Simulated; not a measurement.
Input

```
crystal:
  periodic: [false, false, false]
  atoms:
    - {symbol: C, position_ang: [-0.834294, -0.255415, 1.514087]}
    - {symbol: O, position_ang: [-0.049167, 0.609273, 0.719622]}
    - {symbol: C, position_ang: [0.672729, -0.060181, -0.232235]}
    - {symbol: C, position_ang: [0.576036, 0.243774, -1.504074]}
    - {symbol: N, position_ang: [0.439084, 0.447571, -2.700680]}
    - {symbol: H, position_ang: [-1.322649, 0.363158, 2.266686]}
    - {symbol: H, position_ang: [-1.591659, -0.767908, 0.911326]}
    - {symbol: H, position_ang: [-0.210796, -1.006692, 2.014672]}
    - {symbol: H, position_ang: [1.380504, -0.819030, 0.092663]}
    - {symbol: H, position_ang: [1.023315, 1.194349, -3.079166]}
basis:
  gaussian: {orbitals: def2-TZVPP}
hamiltonian: {xc: pbe0, dispersion: d4}
output: {orbitals: {seedname: orbitals}}
```

Launched as:

```sh
dft run in.yaml --threads 2 --pin off --events-out ev --progress --plain --max-ram 4352MiB
```

Geometry: PBE0-D4/def2-TZVP.

Theory: RKS PBE0-D4/def2-TZVPP.

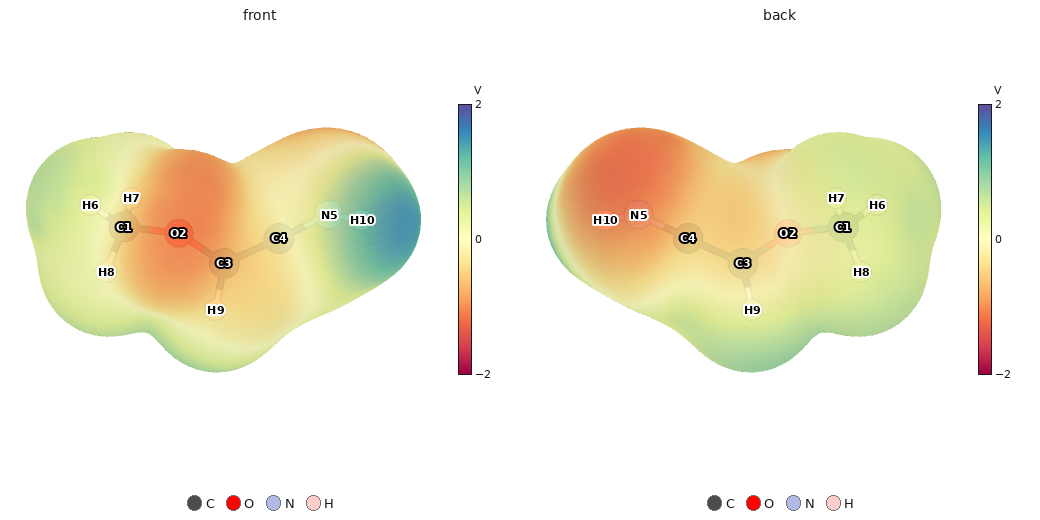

C3H5NO (SMILES COC=C=N). The electrostatic potential painted on the density surface at 0.001 e/bohr³, seen from the front and from behind; red is negative and blue positive.

Which sites attract a positive test charge, and which a negative one?

Answer. A positive charge is drawn to the negative regions and a negative charge to the positive ones. The most negative region (about −1.3 V) lies over N5, the most positive (about +1.5 V) over H10. N5 is a likely acceptor of a hydrogen bond.

Time and hardware: the PBE0-D4/def2-TZVPP single point behind this (10 atoms in its input) took 1.2 s (wall time) on 2 threads of AMD EPYC 9B45. The host was shared, and the program was a development build.
